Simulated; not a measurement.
A series of calculations on C$_{2}$H$_{4}$OS

## 1. Relaxation

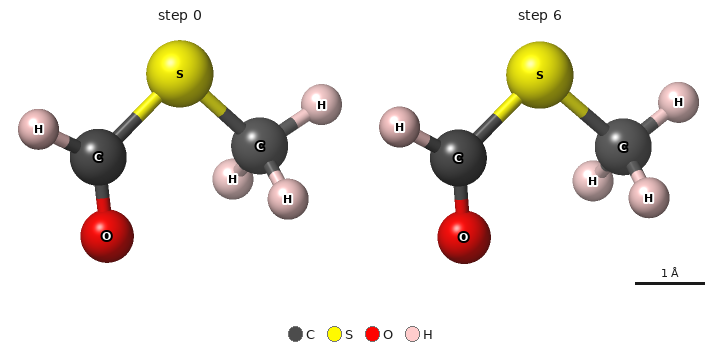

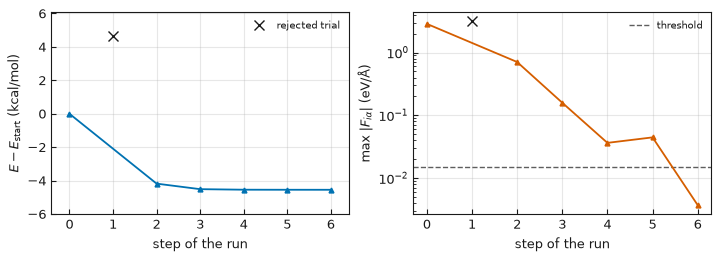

First and last geometry of a relaxation of C₂H₄OS, with the history of the run. A ball-and-stick model, seen at a tilt.

The run was meant to prepare an end point of a later path (torsion) calculation, from a guessed geometry; whether the relaxed structure still is that end point isn't judged here.

The calculation used RKS BHLYP/def2-SVP.

Input file:
```yaml
crystal:
  periodic: [false, false, false]
  atoms:
    - { symbol: C, position_ang: [-0.4581, 1.0133, -0.1504] }
    - { symbol: S, position_ang: [0.4759, 0.1964, 1.0824] }
    - { symbol: C, position_ang: [0.6333, -1.3492, 0.2664] }
    - { symbol: O, position_ang: [0.2612, -1.5843, -0.8231] }
    - { symbol: H, position_ang: [0.0418, 1.1187, -1.1246] }
    - { symbol: H, position_ang: [-0.7213, 2.0881, 0.1845] }
    - { symbol: H, position_ang: [-1.4293, 0.5434, -0.3217] }
    - { symbol: H, position_ang: [1.2888, -2.0836, 0.8308] }
basis:
  gaussian: { orbitals: def2-SVP }
hamiltonian:
  xc: { name: BHLYP }
relax:
  f_tol: 0.015
  max_steps: 40
```

Run as
```bash
dft run input.yaml --threads 1 --pin off --max-ram 2048MiB --backend cpu --events-out ev --progress --plain --runs-dir out
```

Read the history and describe the run.

It converged. C1 moves most after the best rigid fit: 0.067 Å. Largest moves by element: C 0.067 Å, H 0.057 Å, O 0.052 Å, S 0.023 Å. Some distances before and after: C1–H6 1.156 → 1.090 Å, C1–S2 1.749 → 1.805 Å, C3–H8 1.135 → 1.106 Å, C3–O4 1.175 → 1.189 Å. Bond angles that change, for instance: H6–C1–H7 104.1° → 110.0°, S2–C1–H5 115.2° → 110.3°, H5–C1–H6 105.7° → 110.0°. The energy falls by 4.55 kcal/mol in 5 accepted moves (6 points after the start). Largest force component: 2.9 eV/Å at the start, 0.0037 eV/Å at the end. The line search rejected the trial step at point 1 of the run, counted from 0.

## 2. Relaxation

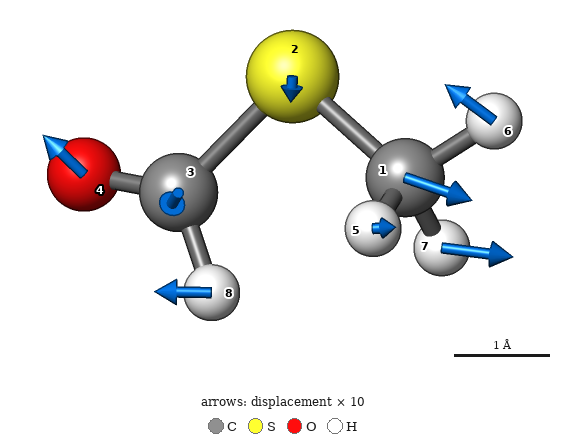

A relaxation of C$_{2}$H$_{4}$OS. The starting structure is drawn; blue arrows show the displacements, magnified 10 times. The two geometries are superimposed by the best rigid fit.

Style: ball-and-stick. Shown at a tilt.

The run was meant to prepare an end point of a later path (torsion) calculation, from a guessed geometry; whether the relaxed structure still is that end point isn't judged here.

Computed with RKS BHLYP/def2-SVP. (no spin polarisation; force threshold 0.015 eV/Å; at most 40 steps)

What happened in the run?

Answer. After 9 accepted moves (11 points after the start) the energy has fallen by 0.185 eV. The largest force component goes from 2.7 to 0.014 eV/Å. The line search rejected the trial steps at points 1, 8 of the run, counted from 0. The forces were under the threshold at step 6 (counted from 0), but the run went on from there. The largest moves after the best rigid fit, 0.079 Å, are those of C1 and H7. By element the largest moves are C 0.079 Å, H 0.078 Å, O 0.062 Å, S 0.029 Å. Near-neighbour distances that change, for instance: C1–H6 1.156 → 1.090 Å, C1–S2 1.749 → 1.810 Å, C3–H8 1.135 → 1.110 Å, S2–C3 1.755 → 1.767 Å. Among the angles between lasting bonds that change: H6–C1–H7 104.1° → 108.5°, S2–C1–H6 110.6° → 106.3°, S2–C1–H5 115.2° → 111.5°. The run took 38 s on 1 thread of Intel(R) Xeon(R) Platinum 8259CL CPU @ 2.50GHz (Skylake/Cascade Lake), with other jobs on the host, peak memory 0.17 GiB.

## 3. Path

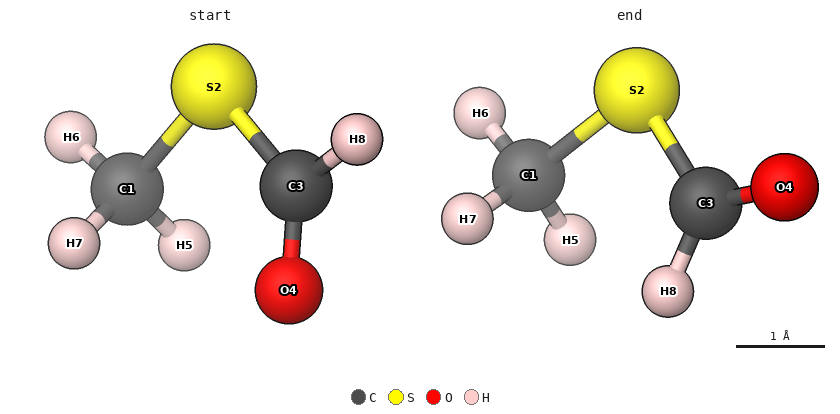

The two relaxed end points of a path for C2H4OS. Style: ball-and-stick. Shown from a free direction.

All numbers below come from an electronic-structure code, RKS BHLYP/def2-SVP.

Run with 5 movable images; climbing image; force threshold 0.05 eV/Å; iteration limit 60.

Start:
```xyz
8

C    -0.4990    1.0616   -0.1736
S     0.4876    0.1908    1.0620
C     0.6783   -1.3535    0.2482
O     0.2342   -1.6306   -0.8199
H     0.0503    1.1365   -1.1117
H    -0.6950    2.0574    0.2238
H    -1.4386    0.5372   -0.3447
H     1.2745   -2.0566    0.8602
```

End:
```xyz
8

C    -0.4884    1.0632   -0.1521
S     0.4992    0.1657    1.0701
C     0.6856   -1.3827    0.2393
O     1.2825   -2.3034    0.6870
H     0.0496    1.1781   -1.0942
H    -0.6695    2.0531    0.2671
H    -1.4503    0.5774   -0.3221
H     0.1837   -1.4086   -0.7508
```

> Predict the minimum-energy path and its barrier.

Forward barrier 57.4 kJ/mol, backward barrier 41.6 kJ/mol, with image 3 at the top; the reaction energy is +15.8 kJ/mol. The motion is a rotation about the S2–C3 bond by about 180°. No bond forms or breaks between the ends. Among the angles between lasting bonds that change up to the highest image: C1–S2–C3 99.6° → 97.0°, S2–C3–H8 111.2° → 113.7°. The band converged in 15 iterations. The largest component of the band force went from 44 to 0.038 eV/Å. The climbing image converged on the top of the path. Its vibrational analysis gives one imaginary mode (210i cm⁻¹), as a transition state must have.

Energies of the converged images:

```json
{"image": "0", "path (Å)": "0.00", "E (kJ/mol)": "0.0"}
{"image": "1", "path (Å)": "0.70", "E (kJ/mol)": "6.8"}
{"image": "2", "path (Å)": "1.39", "E (kJ/mol)": "39.9"}
{"image": "3", "path (Å)": "2.09", "E (kJ/mol)": "57.4"}
{"image": "4", "path (Å)": "2.81", "E (kJ/mol)": "42.5"}
{"image": "5", "path (Å)": "3.53", "E (kJ/mol)": "20.3"}
{"image": "6", "path (Å)": "4.25", "E (kJ/mol)": "15.8"}
```

The geometry at the top of the path:

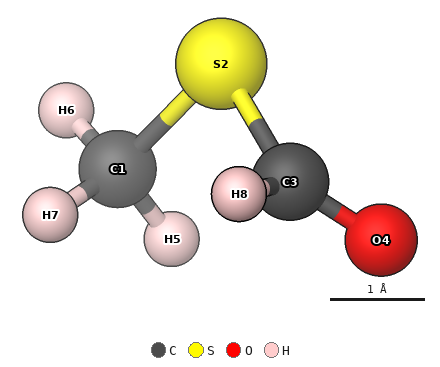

Cost: 3.9 min on 1 thread of Intel(R) Xeon(R) Platinum 8259CL CPU @ 2.50GHz (Skylake/Cascade Lake), on a shared host, peak memory 0.17 GiB.
